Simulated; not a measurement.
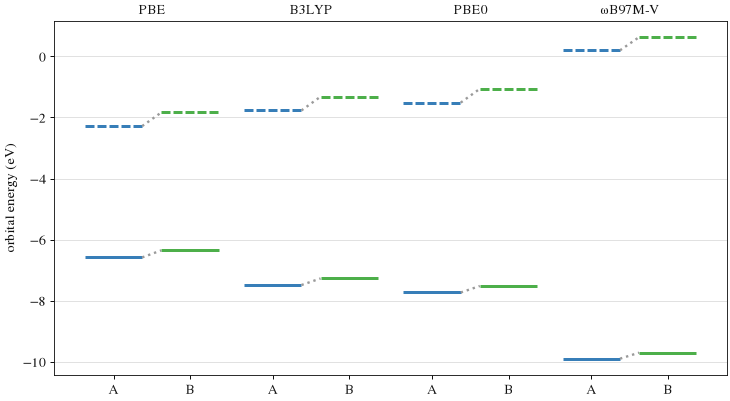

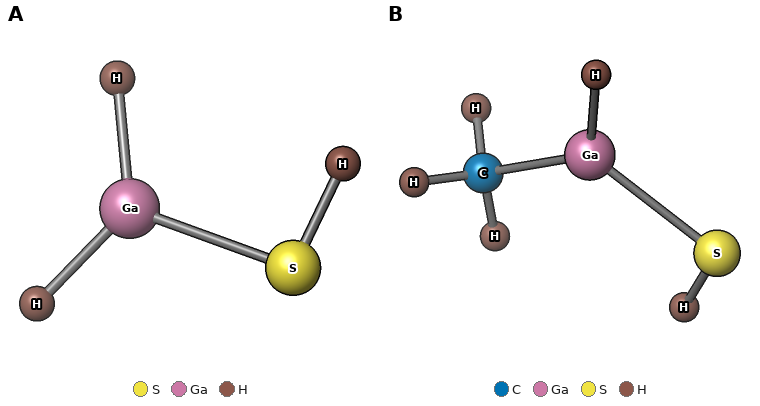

One change: A, GaH₃S (SMILES [SH][GaH2]), becomes B, CH₅GaS (SMILES [CH3][GaH][SH]). H on Ga is replaced by CH₃. HOMO (solid) and LUMO (dashed) computed in def2-TZVPP at PBE0-D4/def2-TZVP geometries, both minima by their frequencies, gas phase. Empty levels above zero depend strongly on the basis.

Q: What does the change do to HOMO and LUMO?

A: PBE: the HOMO rises by 0.23 eV, the LUMO rises by 0.45 eV, and the separation goes from 4.30 to 4.52 eV. B3LYP: the HOMO rises by 0.22 eV, the LUMO rises by 0.45 eV, and the separation goes from 5.72 to 5.96 eV. PBE0: the HOMO rises by 0.21 eV, the LUMO rises by 0.45 eV, and the separation goes from 6.22 to 6.46 eV. ωB97M-V: the HOMO rises by 0.20 eV, the LUMO rises by 0.43 eV, and the separation goes from 10.10 to 10.34 eV.

Q: Do the functionals agree on the effect?

A: They agree on the direction for both levels; the HOMO shift lies between 0.20 and 0.23 eV and the LUMO shift between 0.43 and 0.45 eV, while the separations themselves differ by up to 5.8 eV between functionals.
